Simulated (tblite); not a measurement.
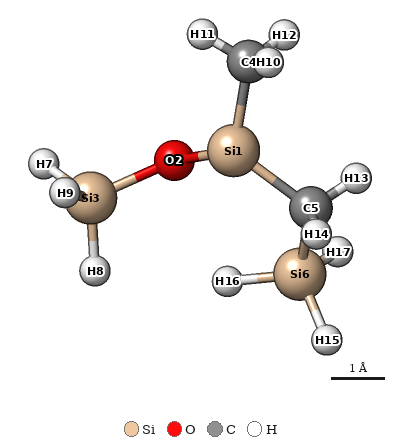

The input geometry (ball-and-stick view, seen at a tilt; atoms are numbered from 1 in the order of the input).

# Geometry relaxation, with input and output: C2H11OSi3

System: C2H11OSi3, multiplicity 2, SMILES C[Si](C[SiH3])O[SiH3].
Method: GFN2-xTB geometry optimisation, gas phase (tblite 0.8.0).

What the program printed
```
step      E/eV     max force
  0    -520.51087    3.489
  1    -521.01072    2.031
  2    -521.20819    0.916
  3    -521.24774    0.825
  4    -521.34909    0.467
  5    -521.37477    0.486
  6    -521.43284    0.453
  7    -521.46731    0.453
  8    -521.49958    0.419
  9    -521.52220    0.336
 10    -521.55116    0.446
 11    -521.57878    0.431
 12    -521.59938    0.364
 13    -521.61478    0.323
 14    -521.63028    0.279
 15    -521.64542    0.300
 16    -521.65781    0.307
 17    -521.66741    0.224
 18    -521.67553    0.225
 19    -521.68246    0.209
 20    -521.68886    0.201
 21    -521.69581    0.224
 22    -521.70414    0.238
 23    -521.71236    0.220
 24    -521.71798    0.173
 25    -521.72169    0.144
 26    -521.72560    0.140
 27    -521.73078    0.203
 28    -521.73677    0.189
 29    -521.74195    0.161
 30    -521.74584    0.163
 31    -521.74887    0.191
 32    -521.75198    0.151
 33    -521.75544    0.131
 34    -521.75891    0.138
 35    -521.76098    0.163
 36    -521.76402    0.199
 37    -521.76773    0.215
 38    -521.77246    0.186
 39    -521.77677    0.116
 40    -521.77948    0.089
 41    -521.77973    0.158
 42    -521.78175    0.088
 43    -521.78277    0.078
 44    -521.78515    0.097
 45    -521.78709    0.110
 46    -521.78913    0.096
 47    -521.79085    0.091
 48    -521.79276    0.088
 49    -521.79492    0.112
 50    -521.79717    0.120
 51    -521.79913    0.108
 52    -521.80081    0.112
 53    -521.80244    0.114
 54    -521.80456    0.136
 55    -521.80741    0.126
 56    -521.80960    0.184
 57    -521.81119    0.123
 58    -521.81301    0.081
 59    -521.81399    0.072
 60    -521.81518    0.078
 61    -521.81713    0.094
 62    -521.81919    0.092
 63    -521.82063    0.095
 64    -521.82182    0.083
 65    -521.82351    0.096
 66    -521.82587    0.104
 67    -521.82820    0.179
 68    -521.83000    0.108
 69    -521.83203    0.116
 70    -521.83458    0.111
 71    -521.83685    0.106
 72    -521.84049    0.133
 73    -521.84246    0.140
 74    -521.84352    0.083
 75    -521.84485    0.089
 76    -521.84625    0.084
 77    -521.84737    0.070
 78    -521.84876    0.070
 79    -521.85022    0.060
 80    -521.85152    0.076
 81    -521.85257    0.077
 82    -521.85338    0.064
 83    -521.85422    0.058
 84    -521.85521    0.064
 85    -521.85630    0.065
 86    -521.85744    0.079
 87    -521.85863    0.088
 88    -521.85990    0.075
 89    -521.86117    0.094
 90    -521.86248    0.113
 91    -521.86388    0.107
 92    -521.86562    0.087
 93    -521.86732    0.094
 94    -521.86870    0.095
 95    -521.86966    0.078
 96    -521.87075    0.083
 97    -521.87259    0.122
 98    -521.87441    0.132
 99    -521.87630    0.138
100    -521.87769    0.111
101    -521.87885    0.086
102    -521.88002    0.105
103    -521.88155    0.139
104    -521.88347    0.145
105    -521.88530    0.095
106    -521.88660    0.091
107    -521.88750    0.095
108    -521.88839    0.089
109    -521.88977    0.082
110    -521.89083    0.065
111    -521.89168    0.067
112    -521.89233    0.068
113    -521.89315    0.066
114    -521.89416    0.071
115    -521.89506    0.063
116    -521.89568    0.099
117    -521.89628    0.094
118    -521.89703    0.076
119    -521.89805    0.079
120    -521.89879    0.061
121    -521.89948    0.070
122    -521.90010    0.067
123    -521.90087    0.070
124    -521.90166    0.073
125    -521.90228    0.051
126    -521.90270    0.053
127    -521.90309    0.048
128    -521.90354    0.051
129    -521.90401    0.049
130    -521.90449    0.058
131    -521.90500    0.081
132    -521.90561    0.068
133    -521.90635    0.067
134    -521.90719    0.069
135    -521.90776    0.069
136    -521.90859    0.069
137    -521.90942    0.075
138    -521.91010    0.062
139    -521.91045    0.083
140    -521.91090    0.065
141    -521.91131    0.041
142    -521.91177    0.031
143    -521.91203    0.039
144    -521.91224    0.040
145    -521.91243    0.035
146    -521.91264    0.040
147    -521.91288    0.035
148    -521.91318    0.042
149    -521.91364    0.047
150    -521.91435    0.058
151    -521.91528    0.064
152    -521.91622    0.071
153    -521.91685    0.093
154    -521.91762    0.068
155    -521.91816    0.055
156    -521.91895    0.062
157    -521.91929    0.056
158    -521.91969    0.039
159    -521.91996    0.042
160    -521.92020    0.044
161    -521.92040    0.058
162    -521.92060    0.050
163    -521.92086    0.038
164    -521.92115    0.050
165    -521.92146    0.072
166    -521.92193    0.082
167    -521.92256    0.101
168    -521.92339    0.120
169    -521.92437    0.100
170    -521.92522    0.070
171    -521.92573    0.058
172    -521.92602    0.053
173    -521.92629    0.050
174    -521.92656    0.042
175    -521.92691    0.031
176    -521.92702    0.027
177    -521.92722    0.034
178    -521.92739    0.036
179    -521.92765    0.032
180    -521.92793    0.044
181    -521.92822    0.041
182    -521.92850    0.042
183    -521.92880    0.045
184    -521.92920    0.052
185    -521.92974    0.067
186    -521.93059    0.087
187    -521.93173    0.119
188    -521.93396    0.111
189    -521.93548    0.157
190    -521.93606    0.214
191    -521.93845    0.091
192    -521.93927    0.093
193    -521.94047    0.124
194    -521.94163    0.136
195    -521.94291    0.081
196    -521.94431    0.094
197    -521.94499    0.070
198    -521.94565    0.063
199    -521.94619    0.055
200    -521.94658    0.051
201    -521.94658    0.051
202    -521.95208    0.124
203    -521.95245    0.144
204    -521.95420    0.095
205    -521.95431    0.173
206    -521.95649    0.053
207    -521.95498    0.192
208    -521.95771    0.024
209    -521.95815    0.047
210    -521.95877    0.076
211    -521.95900    0.043
212    -521.95913    0.014
213    -521.95918    0.053
214    -521.95933    0.022
215    -521.95945    0.017
216    -521.95945    0.048
217    -521.95959    0.008
218    -521.95963    0.014
219    -521.95966    0.017
220    -521.95969    0.008
```

Trajectory as extended XYZ (Å, eV, eV/Å), 6 of the 26 frames kept, from step=0 to step=220
```
17
Properties=species:S:1:pos:R:3:forces:R:3 step=0 energy=-520.51087
Si    0.5765    1.1587   -0.9381    0.4760  -1.6280   3.0490
O     0.0594   -0.2341    0.0191    0.9530   1.1590   1.3410
Si    0.4951   -0.5436    1.6893   -0.4350   0.0550  -2.6810
C    -0.7012    2.3975   -1.3414   -0.2270  -0.9840  -0.5880
C     1.7884    0.7887   -2.2694   -0.1910  -0.6550   0.1450
Si    2.4053   -0.9421   -2.0859    0.2540  -0.7630  -0.0680
H    -0.5803   -1.1761    2.3755   -0.7970  -0.3220   0.0770
H     1.6314   -1.4321    1.7220    0.3320  -0.2250  -0.1780
H     0.8223    0.6756    2.3364    0.1940   0.8770   0.2790
H    -0.2655    3.2955   -1.5839    1.0210   1.9760  -0.6060
H    -1.3146    2.5442   -0.5350   -1.6030   0.3980   1.9310
H    -1.2885    2.0843   -2.1514   -1.0000  -0.3900  -1.2510
H     1.3431    0.9119   -3.2100   -0.5410   0.2960  -1.4250
H     2.6040    1.4375   -2.1914    1.0910   1.0980  -0.0130
H     3.8052   -0.9768   -2.3845    0.7250  -0.0650  -0.1880
H     2.1894   -1.3921   -0.7528    0.0750  -0.3560   0.6540
H     1.6911   -1.7816   -3.0003   -0.3260  -0.4710  -0.4790
17
Properties=species:S:1:pos:R:3:forces:R:3 step=45 energy=-521.78709
Si    0.9469    1.6007   -0.7698   -0.0110  -0.0050   0.0790
O     0.6918    0.5347    0.4478   -0.0050  -0.0690   0.0710
Si    0.4544   -0.4527    1.7081   -0.0160   0.0480  -0.0970
C    -0.7487    2.3148   -1.2902    0.0240  -0.0370   0.0020
C     1.8489    0.7994   -2.2584    0.0520  -0.0410  -0.0570
Si    2.4441   -1.0080   -2.1251   -0.0130  -0.0810   0.0240
H    -0.9214   -0.9514    1.6171    0.0540   0.0220  -0.0340
H     1.4404   -1.5293    1.6009   -0.0390   0.0260   0.0030
H     0.6475    0.3231    2.9358   -0.0010   0.0190  -0.0720
H    -0.6297    3.2496   -1.8317   -0.0190  -0.0230   0.0500
H    -1.3810    2.4962   -0.4249    0.0280   0.0170  -0.0570
H    -1.2710    1.6238   -1.9515   -0.0130  -0.0270   0.0500
H     1.1828    0.8852   -3.1187   -0.0290   0.0030  -0.0070
H     2.7116    1.4147   -2.5090    0.0330   0.0410   0.0080
H     3.8232   -1.1159   -2.6233   -0.0350   0.0470   0.0040
H     2.4159   -1.4898   -0.7463    0.0090   0.0050  -0.0150
H     1.6054   -1.8792   -2.9627   -0.0190   0.0560   0.0470
17
Properties=species:S:1:pos:R:3:forces:R:3 step=90 energy=-521.86248
Si    1.0837    1.7039   -0.7849    0.0250  -0.0190  -0.0130
O     1.1034    0.6852    0.4989    0.0050   0.0080  -0.0300
Si    0.3619   -0.3365    1.5064   -0.0150  -0.0210   0.0330
C    -0.7554    2.0828   -1.1170    0.0110  -0.0030   0.0290
C     2.0151    0.8949   -2.2506   -0.0100  -0.0340   0.0150
Si    2.3996   -0.9703   -2.1157   -0.0180  -0.0060   0.0090
H    -0.9648   -0.6670    0.9772    0.0100   0.0000   0.0190
H     1.2059   -1.5270    1.5722    0.0140   0.0260   0.0030
H     0.2575    0.3800    2.7766   -0.0060  -0.0310   0.0040
H    -0.9159    2.7519   -1.9531    0.0650   0.0540  -0.0750
H    -1.2111    2.5331   -0.2404   -0.0300  -0.0140   0.0070
H    -1.2837    1.1558   -1.3265   -0.0520  -0.0630  -0.0020
H     1.4306    1.0798   -3.1543    0.0460   0.0240   0.0150
H     2.9627    1.4161   -2.3939   -0.0330  -0.0060  -0.0290
H     3.4940   -1.2752   -3.0491   -0.0500  -0.0030  -0.0230
H     2.8528   -1.3126   -0.7699   -0.0030  -0.0010   0.0080
H     1.2249   -1.7791   -2.4779    0.0430   0.0880   0.0310
17
Properties=species:S:1:pos:R:3:forces:R:3 step=135 energy=-521.90776
Si    1.0580    1.7553   -0.7023   -0.0200  -0.0130  -0.0460
O     1.0124    0.7644    0.5975    0.0040   0.0260  -0.0130
Si    0.4116   -0.3840    1.5628    0.0130   0.0050  -0.0140
C    -0.7315    2.0042   -1.3083   -0.0300  -0.0060   0.0010
C     2.1191    0.9911   -2.0975    0.0270  -0.0220   0.0310
Si    2.2430   -0.9113   -2.0940   -0.0400   0.0100   0.0150
H    -0.8612   -0.8650    1.0218   -0.0010  -0.0070  -0.0180
H     1.4174   -1.4401    1.5957    0.0220  -0.0360  -0.0010
H     0.2126    0.2596    2.8575   -0.0030   0.0170   0.0370
H    -0.7661    2.6161   -2.2047   -0.0130   0.0030   0.0270
H    -1.3483    2.4773   -0.5513   -0.0260   0.0240   0.0000
H    -1.1815    1.0398   -1.5420    0.0140  -0.0050  -0.0060
H     1.6938    1.3329   -3.0439    0.0470  -0.0180   0.0470
H     3.1311    1.3941   -2.0590    0.0020  -0.0070  -0.0320
H     2.7804   -1.3331   -3.3937    0.0090  -0.0120   0.0030
H     3.1437   -1.3538   -1.0287   -0.0010   0.0140  -0.0080
H     0.9264   -1.5317   -1.9119   -0.0030   0.0270  -0.0230
17
Properties=species:S:1:pos:R:3:forces:R:3 step=180 energy=-521.92793
Si    1.0006    1.8179   -0.7195    0.0210  -0.0050  -0.0200
O     0.9592    0.9363    0.6571   -0.0020   0.0110  -0.0200
Si    0.5753   -0.3444    1.5659   -0.0090   0.0010   0.0100
C    -0.7756    1.9506   -1.4034    0.0370  -0.0140   0.0180
C     2.1794    0.9972   -1.9824   -0.0130  -0.0110   0.0090
Si    2.0489   -0.9021   -2.0988    0.0110  -0.0030  -0.0060
H    -0.6430   -0.9548    1.0322   -0.0180  -0.0110   0.0020
H     1.6965   -1.2785    1.5062    0.0180  -0.0050   0.0140
H     0.3705    0.2017    2.9036   -0.0100   0.0150   0.0160
H    -0.8341    2.6517   -2.2293   -0.0030  -0.0010  -0.0080
H    -1.4746    2.2732   -0.6382    0.0050   0.0110   0.0100
H    -1.1052    0.9782   -1.7649   -0.0140  -0.0260  -0.0100
H     1.9751    1.4423   -2.9568   -0.0050  -0.0070  -0.0020
H     3.2140    1.2505   -1.7512    0.0000   0.0010   0.0110
H     2.6964   -1.3590   -3.3364   -0.0160   0.0310   0.0120
H     2.7322   -1.5158   -0.9595   -0.0040  -0.0010  -0.0180
H     0.6455   -1.3292   -2.1266    0.0020   0.0140  -0.0180
17
Properties=species:S:1:pos:R:3:forces:R:3 step=220 energy=-521.95969
Si    0.9385    1.8075   -0.6685   -0.0010   0.0000   0.0010
O     1.0236    0.9662    0.7310    0.0010   0.0000  -0.0010
Si    0.9912   -0.3342    1.6896   -0.0030   0.0000   0.0000
C    -0.8726    1.7718   -1.2578    0.0050   0.0000  -0.0010
C     2.1435    1.0282   -1.9262    0.0020  -0.0020   0.0000
Si    1.7017   -0.7480   -2.4547   -0.0020  -0.0020   0.0000
H    -0.0431   -1.2538    1.2103    0.0000  -0.0010   0.0000
H     2.3145   -0.9542    1.6275    0.0010   0.0000  -0.0010
H     0.6770    0.1946    3.0136    0.0000   0.0010   0.0020
H    -0.9817    2.2578   -2.2220    0.0000   0.0030  -0.0030
H    -1.5342    2.2691   -0.5556   -0.0050   0.0030   0.0050
H    -1.2091    0.7411   -1.3583   -0.0010  -0.0060  -0.0010
H     2.1927    1.6623   -2.8113    0.0000  -0.0010   0.0000
H     3.1464    1.0232   -1.4987   -0.0010   0.0000  -0.0010
H     2.7454   -1.2539   -3.3539   -0.0020   0.0010   0.0010
H     1.6018   -1.6254   -1.2868    0.0000   0.0030  -0.0040
H     0.4256   -0.7368   -3.1800    0.0050   0.0000   0.0030
```

This output came from the following input.

Input file
```
{"job": {"kind": "relax", "xc": "GFN2-xTB", "basis": "xTB"}, "charge": 0, "multiplicity": 2}
Si     0.576533     1.158721    -0.938107
O      0.059377    -0.234085     0.019116
Si     0.495110    -0.543584     1.689255
C     -0.701189     2.397523    -1.341403
C      1.788420     0.788721    -2.269389
Si     2.405322    -0.942064    -2.085891
H     -0.580310    -1.176075     2.375468
H      1.631405    -1.432057     1.722010
H      0.822303     0.675582     2.336364
H     -0.265540     3.295520    -1.583876
H     -1.314595     2.544248    -0.534975
H     -1.288462     2.084316    -2.151396
H      1.343137     0.911930    -3.210009
H      2.604012     1.437527    -2.191428
H      3.805192    -0.976758    -2.384516
H      2.189378    -1.392061    -0.752763
H      1.691067    -1.781589    -3.000332
```

The first line tells a small driver script what to run in tblite; the rest is the geometry in Å.

Launched with:
```bash
OMP_NUM_THREADS=1 python <driver script> task.json out
```

Key numbers

| quantity | value |
| --- | --- |
| outcome | converged |
| total energy | −521.9597 eV |
| hardware | 1 CPU thread, shared host |
| wall time | 5.2 s |
| peak memory | 0.18 GiB |

Hardware used: one thread of Arm Neoverse V2. The machine was shared with other jobs.
